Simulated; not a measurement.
# Ca (dhcp type): how the settings move a single-point run

Aim: see which settings change the result for Ca (dhcp type), by how much, and at what cost.

Method: reference: DFT, PBE, norm-conserving pseudopotentials, the program's default files, scalar-relativistic.

1 further run of the same task is left out (it didn't finish).

## Step 1: Starting point

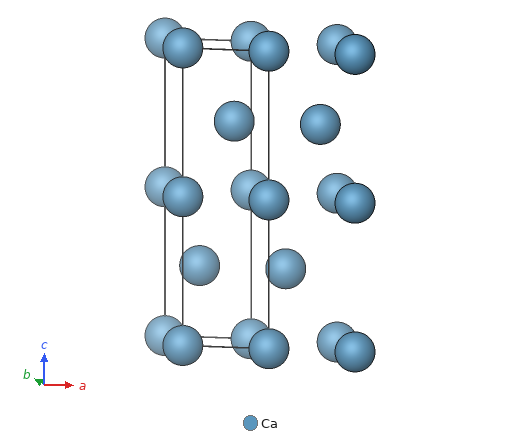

Start, viewed slightly off an axis; calcium blue. 2×1×1 cells are drawn. Atoms on the faces are drawn again on the opposite ones.

As a file:

```xyz
4
Lattice="3.8997 0.0000 0.0000 -1.9499 3.3772 0.0000 0.0000 0.0000 12.8505" Properties=species:S:1:pos:R:3 pbc="T T T"
Ca    0.0000    0.0000    0.0000
Ca    0.0000    0.0000    6.4253
Ca    0.0000    2.2515    3.2126
Ca    1.9499    1.1257    9.6379
```

## Step 2: Reference

The input, input.yaml:

```yaml
crystal:
  lattice:
    - [3.8997101128, 0.0, 0.0]
    - [-1.9498550564, 3.377248025, 0.0]
    - [0.0, 0.0, 12.8505031725]
  atoms:
    - { symbol: Ca, position: [0.0, 0.0, 0.0] }
    - { symbol: Ca, position: [0.0, 0.0, 0.5] }
    - { symbol: Ca, position: [0.3333333333, 0.6666666667, 0.25] }
    - { symbol: Ca, position: [0.6666666667, 0.3333333333, 0.75] }
kpoints:
  mp_grid: { grid: [10, 10, 3] }
scf:
  occupations: { method: fermi_dirac, width: 0.08 }
hamiltonian:
  xc: pbe
  pseudopotentials: { kind: nc }
output:
  forces: true
  stress: true
  eigenvalues: true
```

Command:

```
dft run input.yaml --threads 1 --pin off --max-ram 3072MiB --backend cpu --events-out ev --progress --plain --runs-dir out
```

From the output:

```text
[...]
Basis set: ecut = 925.187132 eV, 10827 PW (Γ), exchange–correlation on 80×80×256 points (8 copies of the dense FFT grid, shifted against one another)
[...]
k-points: 28 of 300
[...]
SCF iter   1: F=—  HF=-4213.679638 eV  |F-HF|=—  |Δ(HF+E_count)|=         —  Δρ=7.06e-3  dr2=7.00e-2  ethr=3.10e-3  ⟨swp⟩=15.5  Hψ=10971  notcnv=0
[...]
preconditioner: auto → Kerker (q_TF=auto, 2.145 Å⁻¹)  [metal: Δε(μ)=0.011 eV  Ē_g=2.511 eV  σ=0.080 eV  W_gap=0.03  n_scr=38 (ndim 8)  ℏωp=8.1 eV  f_vac=0.000  D(μ)=5.17/eV (n_scr^D=38)]
SCF iter   2: F=—  HF=-4213.699622 eV  |F-HF|=—  |Δ(HF+E_count)|=   2.00e-2  Δρ=4.48e-3  dr2=3.11e-2  ethr=1.75e-4  ⟨swp⟩=3.0  Hψ=1360  notcnv=0
[...]
SCF iter   6: F=—  HF=-4213.710540 eV  |F-HF|=—  |Δ(HF+E_count)|=   1.94e-4  Δρ=1.27e-5  dr2=2.47e-7  ethr=7.40e-9  ⟨swp⟩=3.6  Hψ=1584  notcnv=0
SCF iter   7: F=-4213.710540 eV  HF=-4213.710540 eV  |F-HF|=1.39e-9  |Δ(HF+E_count)|=   6.41e-8  Δρ=2.04e-6  dr2=1.10e-8  ethr=2.50e-10  ⟨swp⟩=15.2  Hψ=5024  notcnv=0
[...]
SCF converged after 7 iterations
Free energy (F): -4213.710540 eV
[...]
E sigma→0 (E₀):  -4213.656211 eV
[...]
Fermi energy:    5.026441 eV
[...]
  P = ⅓ Tr σ = -0.0063 GPa (-0.063 kbar)
[...]
```

It took 11 s on 1 thread of Intel Xeon 6975P-C (Granite Rapids), shared host; peak memory 0.68 GiB.

## Step 3: Changed: mp_grid.grid [8, 8, 2]

input.yaml: that of step 2 with these lines changed.

```diff
@@ -11,3 +11,3 @@
 kpoints:
-  mp_grid: { grid: [10, 10, 3] }
+  mp_grid: { grid: [8, 8, 2] }
 scf:
```

Command:

```
dft run input.yaml --threads 1 --pin off --max-ram 3072MiB --backend cpu --events-out ev --progress --plain --runs-dir out
```

Log:

```text
Engine: dft
Pseudopotentials: kind: nc
Pseudopotential: Ca, nc, valence charge 10, recommended cutoff 925.187132 eV (normal), Ca.nc.paw (PseudoDojo's, or run here from an input of PseudoDojo's: the run reads no file of this project's for it)
Functional definition: PBE
  parameter kappa = 0.804
  parameter beta = 0.06672455060314922
  exchange = pbe_x(kappa = kappa, mu = beta*pi^2/3)
  correlation = pbe_c(beta = beta)
Crystal: 4 atoms, lattice volume = 169.245 Å³
Basis set: ecut = 925.187132 eV, 10827 PW (Γ), exchange–correlation on 80×80×256 points (8 copies of the dense FFT grid, shifted against one another)
Bands: 24, of which v1, the nominal top of the filled ones, is band 20 counted from 1 (19 counted from 0)
Symmetry: 24 space group operations
Space group: P63/mmc (ITA 194), of the structure as read, at distance tolerance 5.5e-5 Å
k-points: 20 of 128
Non-local potential: Ca, projectors of the file, l = 0: 2, l = 1: 2, l = 2: 2
Initial density: superposition of atomic densities (chi_scale 0.1, normalization cell)
Initial wavefunctions: pseudopotential atomic-orbital guess
Functional: x = pbe(κ = 0.804, μ = 0.2195149727645171), c = pbe(β = 0.06672455060314922)
SCF iter   1: F=—  HF=-4213.677087 eV  |F-HF|=—  |Δ(HF+E_count)|=         —  Δρ=7.02e-3  dr2=6.90e-2  ethr=3.10e-3  ⟨swp⟩=14.6  Hψ=7571  notcnv=0
automatic band count: the SCF goes on with 28 bands, as 24 were too few: the levels above may hold too much charge
preconditioner: auto → Kerker (q_TF=auto, 2.145 Å⁻¹)  [metal: Δε(μ)=0.062 eV  Ē_g=2.484 eV  σ=0.080 eV  W_gap=0.19  n_scr=38 (ndim 8)  ℏωp=8.1 eV  f_vac=0.000  D(μ)=4.83/eV (n_scr^D=38)]
SCF iter   2: F=—  HF=-4213.695327 eV  |F-HF|=—  |Δ(HF+E_count)|=   1.82e-2  Δρ=4.46e-3  dr2=3.11e-2  ethr=1.72e-4  ⟨swp⟩=2.9  Hψ=913  notcnv=0
SCF iter   3: F=—  HF=-4213.706111 eV  |F-HF|=—  |Δ(HF+E_count)|=   1.08e-2  Δρ=7.94e-4  dr2=1.71e-3  ethr=7.77e-5  ⟨swp⟩=3.5  Hψ=1115  notcnv=0
SCF iter   4: F=—  HF=-4213.705908 eV  |F-HF|=—  |Δ(HF+E_count)|=   2.03e-4  Δρ=2.56e-4  dr2=2.02e-4  ethr=4.27e-6  ⟨swp⟩=2.8  Hψ=918  notcnv=0
SCF iter   5: F=—  HF=-4213.705889 eV  |F-HF|=—  |Δ(HF+E_count)|=   1.88e-5  Δρ=4.52e-5  dr2=3.09e-6  ethr=5.06e-7  ⟨swp⟩=1.4  Hψ=576  notcnv=0
SCF iter   6: F=—  HF=-4213.706073 eV  |F-HF|=—  |Δ(HF+E_count)|=   1.84e-4  Δρ=1.42e-5  dr2=3.22e-7  ethr=7.73e-9  ⟨swp⟩=3.5  Hψ=1138  notcnv=0
SCF iter   7: F=-4213.706073 eV  HF=-4213.706073 eV  |F-HF|=1.28e-9  |Δ(HF+E_count)|=   2.88e-8  Δρ=2.66e-6  dr2=1.72e-8  ethr=2.50e-10  ⟨swp⟩=14.9  Hψ=3658  notcnv=0
SCF 1 converged in 7 iterations: F = -4213.706073 eV  dr2 = 1.72e-8
SCF converged after 7 iterations
Free energy (F): -4213.706073 eV
Harris-Foulkes:  -4213.706073 eV  (|F-HF|=1.28e-9)
Internal energy: -4213.600880 eV  (E = F + TS)
E sigma→0 (E₀):  -4213.653477 eV
Entropy (-TS):   -0.105193 eV (-26.298 meV/atom)
Fermi energy:    4.999874 eV
--- Per-component energies (eV) ---
  E_band       = -699.290437
  E_kinetic    = 1434.740516
  E_local      = -3910.560503  (includes V_loc(G=0)·N_el)
  E_nonlocal   = 360.212302
  E_hartree    = 1082.533710
  E_xc         = -793.501506
  E_vxc        = -748.747076  (∫ρ·V_xc dr)
  E_ewald      = -2387.025399
  E_smearing   = -0.105193  (= −TS)
  E_closure    = 0.000000  (closes the sum)
  Σ components = -4213.706073   (vs F -4213.706073, Δ=0.00e0)
--- Forces (eV/Å), atoms counted from 1 ---
  atom   1  Ca    -0.00000000     0.00000000     0.00000000
  atom   2  Ca    -0.00000000     0.00000000     0.00000000
  atom   3  Ca     0.00000000     0.00000000     0.00000000
  atom   4  Ca     0.00000000    -0.00000000     0.00000000
  max |Σ_I F_I| component: 3.70e-17 eV/Å
--- Stress (GPa, compression-positive) ---
        0.000684       0.000000       0.000000
       -0.000000       0.000684       0.000000
        0.000000       0.000000      -0.001394
  P = ⅓ Tr σ = -0.0000 GPa (-0.000 kbar)
--- Band table (eV; the first three rows and the last of 20) ---
  k-point 0: bands = ["-37.0475", "-37.0412", "-37.0410", "-37.0347", "-18.0872", "-18.0222", "-18.0204", "-17.9784", "-17.9784", "-17.9698", "-17.9698", "-17.9691", "-17.9691", "-17.9605", "-17.9605", "-17.9543", "0.9761", "1.9777", "1.9806", "3.9783", "4.7921", "6.3833", "6.3974", "7.2401", "7.2401", "7.2809", "7.2898", "7.2898"]
  k-point 1: bands = ["-37.0456", "-37.0456", "-37.0366", "-37.0366", "-18.0680", "-18.0680", "-17.9758", "-17.9758", "-17.9758", "-17.9758", "-17.9740", "-17.9740", "-17.9631", "-17.9631", "-17.9631", "-17.9631", "1.2370", "1.2370", "3.0653", "3.0653", "5.5565", "5.5565", "7.0233", "7.0233", "7.3016", "7.3016", "7.3016", "7.3016"]
  k-point 2: bands = ["-37.0457", "-37.0398", "-37.0397", "-37.0338", "-18.0805", "-18.0250", "-18.0234", "-17.9936", "-17.9833", "-17.9807", "-17.9806", "-17.9757", "-17.9736", "-17.9728", "-17.9632", "-17.9566", "1.2129", "2.1962", "2.1990", "4.2113", "4.8197", "6.3311", "6.4032", "6.9375", "7.0256", "7.0686", "7.3925", "7.3943"]
  k-point 19: bands = ["-37.0315", "-37.0315", "-37.0303", "-37.0303", "-18.0714", "-18.0714", "-18.0616", "-18.0616", "-18.0391", "-18.0391", "-18.0251", "-18.0251", "-17.9965", "-17.9965", "-17.9857", "-17.9857", "4.6352", "4.6352", "4.7495", "4.7495", "5.2818", "5.2818", "5.5303", "5.5303", "5.9193", "5.9193", "6.3268", "6.3268"]
```

Wall time 7.9 s (1 thread of Intel Xeon 6975P-C (Granite Rapids), shared host); peak memory 0.64 GiB.

Changing the k-point mesh moves the energy by +1.1 meV/atom. The energy is not variational in the mesh, so the sign tells nothing.

## Step 4: Comparison

| run | ending | energy change | pressure (GPa) | gap (eV) | force (eV/Å) | cycles | time |
| --- | --- | --- | --- | --- | --- | --- | --- |
| reference | converged | 0 | 0.0 | 0.00 | 0.00 | 7 | 11 s |
| 1: mp_grid.grid [8, 8, 2] | converged | +1.1 meV/atom | 0.0 | 0.00 | 0.00 | 7 | 7.9 s |

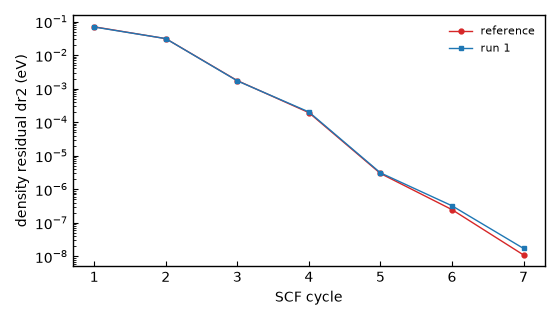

Residual by cycle in the longest SCF loop of each run; runs are numbered as in the table.

Changing the k-point mesh moves the energy by +1.1 meV/atom. The energy is not variational in the mesh, so the sign tells nothing.
